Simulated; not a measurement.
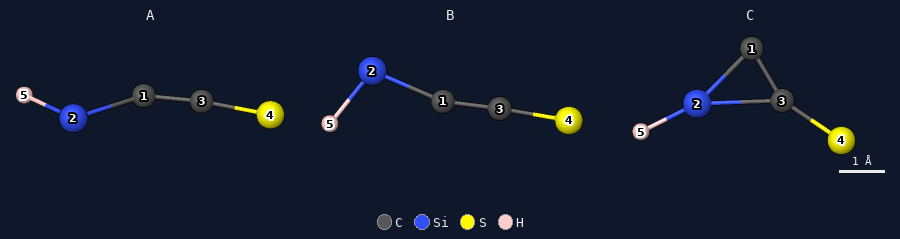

3 geometries from one relaxation of C2HSSi (multiplicity 2), in shuffled order. A ball-and-stick model, seen face on.



These are results of an electronic-structure code, UKS PBE-D4/def2-SVP, not measurements. Set-up: force threshold 0.03 eV/Å; at most 250 steps.

Put them in the order of the run, from the start to the converged end.

Answer. C, A, B. They are steps 0, 8, 13, at +186.5 kJ/mol, +12.9 kJ/mol relative to the last. The energy falls by 186.5 kJ/mol in 13 geometry steps. Largest force component: 1.7 eV/Å at the start, 0.018 eV/Å at the end. C1 moves most after the best rigid fit: 1.21 Å. Largest moves by element: C 1.21 Å, Si 0.93 Å, S 0.77 Å, H 0.31 Å. Some distances before and after: Si2–C3 1.931 → 3.002 Å, Si2–H5 1.420 → 1.531 Å, C1–C3 1.362 → 1.293 Å, C1–Si2 1.768 → 1.738 Å. Bond angles that change, for instance: Si2–C1–C3 74.9° → 163.9°, C1–Si2–H5 160.3° → 105.6°, C1–C3–S4 154.4° → 177.5°. Cost: 24 s on 2 threads of Arm Neoverse V1, on a shared host.
